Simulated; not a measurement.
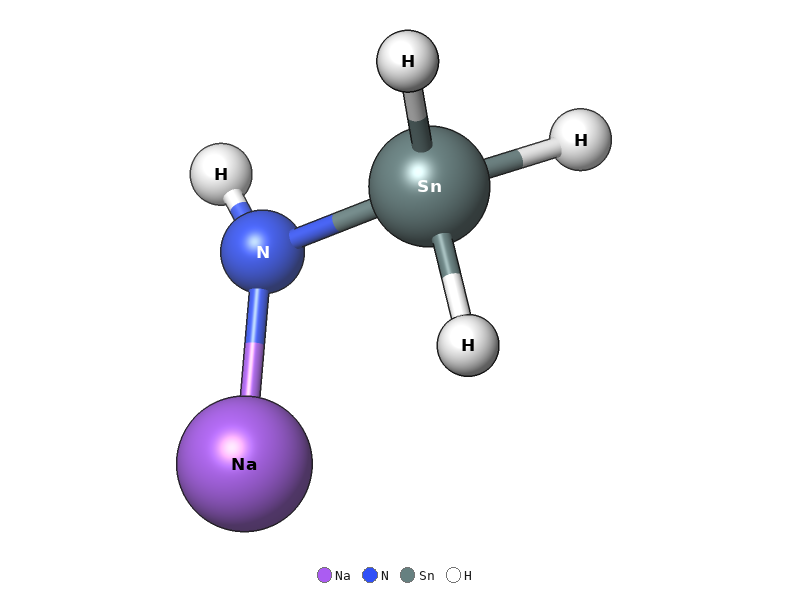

Ball-and-stick drawing of a structure.

Computed geometry: PBE0-D4/def2-TZVP optimisation. No frequency run is at hand to confirm it as a minimum.

Description:

The molecule is H4NNaSn. The point group is Cs. Coordination: 1 N trigonal planar; 1 Sn tetrahedral.

The PBE0-D4/def2-TZVP run behind this (7 atoms in its input) took 2.4 min on 2 threads of Intel Xeon Platinum 8259CL. The host was shared, so the time is rough. The program was a development build.
